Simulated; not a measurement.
# Soft modes of CdTe

CdTe (space group Pm3̄m, No. 221), a = 3.699 Å. The phonons were computed with PBEsol by density-functional perturbation theory on 4 × 4 × 4 wavevectors (a plane-wave cutoff of 420 eV and 12 × 12 × 12 k-points), at the computed lattice constants.

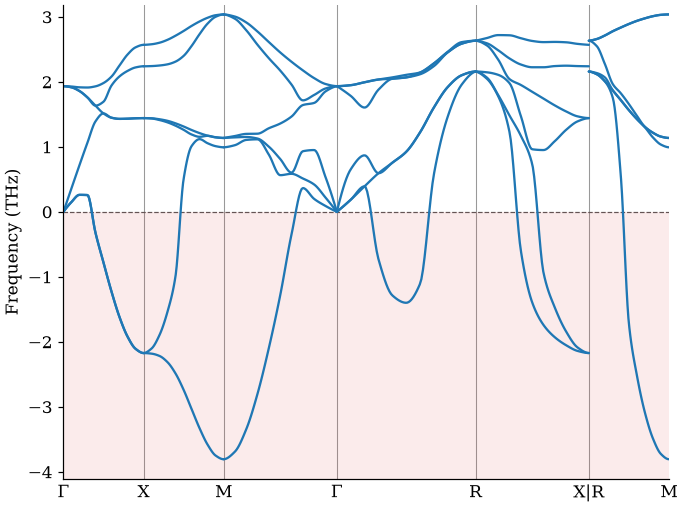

Imaginary frequencies are drawn below zero, as usual. Two branches dip below zero; the softest mode has 3.81i THz, at M. A static lattice of this kind isn't a minimum of the energy with PBEsol: displacing the atoms along the softest mode lowers it. In it Te has 100 % of the kinetic energy. Interpolated over the whole Brillouin zone, roughly 20 % of the modes are imaginary. Whether the structure survives at higher temperature isn't settled by this: that takes anharmonic calculations.

This is a hypothetical crystal: its structure was drawn up for calculations, not measured.

Cost of the run (DFPT phonons, PBEsol, CdTe, 2 atoms, k-mesh 12×12×12, cutoff 420 eV, q-mesh 4×4×4): 8.9 min of wall time on 4 threads of Arm Neoverse V1, shared host.
